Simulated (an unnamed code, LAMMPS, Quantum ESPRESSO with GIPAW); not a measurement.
# A simulated 17O 3Q-MAS spectrum of Si5B4Li4O18

The model is a borosilicate glass of 31 atoms, Si5B4Li4O18, relaxed by DFT; shifts by GIPAW (PBE, against liquid water), field gradients by PAW. The triple-quantum MAS spectrum is simulated at 14.1 T (81.4 MHz, spin 5/2), sheared, with both axes in ppm so that δ_F1 = δ_iso − (10/17) δ_QIS and the centre of gravity δ_F2 = δ_iso + δ_QIS.

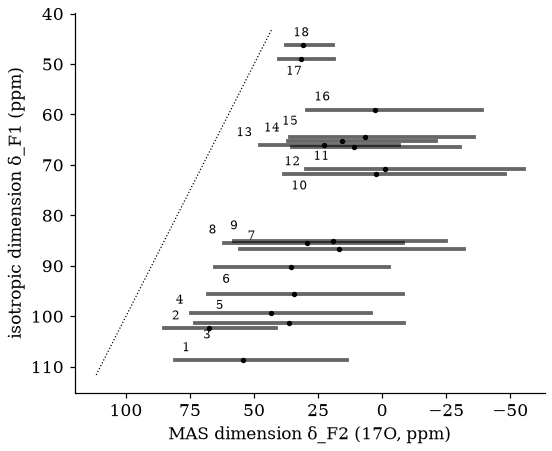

Each bar is the ridge of one atom, or of like atoms, drawn over its width; the dot is its centre of gravity, and the dotted line is δ_F1 = δ_F2.

```tsv
ridge	atoms	δ_F1 (ppm)	δ_F2 (ppm)
1	1	108.72	54.36
2	1	102.42	67.42
3	1	101.35	36.57
4	1	99.29	43.26
5	1	95.50	34.61
6	1	90.33	35.73
7	1	86.59	16.75
8	1	85.38	29.32
9	1	85.18	19.26
10	1	71.82	2.45
11	1	70.78	-1.27
12	1	66.41	11.06
13	1	66.09	22.64
14	1	65.17	15.87
15	1	64.43	6.64
16	1	59.02	2.92
17	1	49.08	31.70
18	1	46.29	30.84
```

**Question.** Find δ_iso and P_Q for each ridge.

δ_iso = (17 δ_F1 + 10 δ_F2) / 27 and δ_QIS = (17/27)(δ_F2 − δ_F1) = −6000 (P_Q/ν0)² ppm, with P_Q = |C_Q| (1 + η²/3)^½.

```tsv
ridge	δ_iso (ppm)	P_Q (MHz)	surroundings in the model	mean bond (Å)	bridge angle (°)
1	88.6	6.15	bridging B-O-B	1.437	131
2	89.5	4.93	non-bridging B-O	1.324	-
3	77.4	6.71	bridging B-O-Si	1.522	144
4	78.5	6.24	bridging B-O-B	1.453	125
5	72.9	6.51	bridging B-O-Si	1.491	146
6	70.1	6.16	bridging B-O-Si	1.513	130
7	60.7	6.97	bridging B-O-Si	1.504	145
8	64.6	6.24	bridging B-O-Si	1.535	130
9	60.8	6.77	bridging B-O-Si	1.543	134
10	46.1	6.95	bridging B-O-Si	1.551	143
11	44.1	7.08	bridging B-O-Si	1.522	146
12	45.9	6.20	bridging Si-O-Si	1.635	148
13	50.0	5.50	bridging Si-O-Si	1.669	130
14	46.9	5.86	bridging Si-O-Si	1.627	143
15	43.0	6.34	bridging Si-O-Si	1.658	152
16	38.2	6.25	bridging Si-O-Si	1.630	145
17	42.6	3.48	non-bridging Si-O	1.581	-
18	40.6	3.28	non-bridging Si-O	1.586	-
```

The last columns come from the model and can't be read from the spectrum alone. By surroundings the 17O shifts are non-bridging B-O: 89.5; bridging B-O-B: 78.5 to 88.6; bridging B-O-Si: 44.1 to 77.4; bridging Si-O-Si: 38.2 to 50.0; non-bridging Si-O: 40.6 to 42.6 ppm. The shares of structural units belong to this one small cell, cooled at 20 K/ps, and are not those of a real glass. In tests on four oxide crystals this set-up gave field gradients 4 to 9 % above those of a second PAW code at oxygen, and 6 % below at Al in corundum. The k mesh (2×2×2, shifted) is coarse and was not converged for this cell. The reference line of 17O has a scatter of 5.0 ppm.

Wall times in the study that this comes from, which may hold more runs than are used here (PBE, Li4Si5B4O18, 31 atoms, k-mesh 2×2×2), on shared hosts:

| program | run | cutoff | hardware | wall time |
| --- | --- | --- | --- | --- |
| unnamed code | SCF and fields at the nuclei | 420 eV | 4 threads of Arm Neoverse V1 | 9.9 s |

Each time is that of one step. Some steps read the files of earlier runs, which need not all be listed here.

[Logs are printed without paths, hosts, clocks, repeated set-up lines and the standing remarks that a program may print on its own settings, such as how far it seeks lower states.]

[Hosts, paths, dates, database ids (printed as entryN), source tags and the programs' standing remarks are cut or masked in the printed files.]

[Where a shifted k mesh is named, it is that of the shielding runs; field gradients and relaxations by the unnamed code can have run on the unshifted mesh.]

[This study's Quantum ESPRESSO runs used a patched development version (8.0dev).]
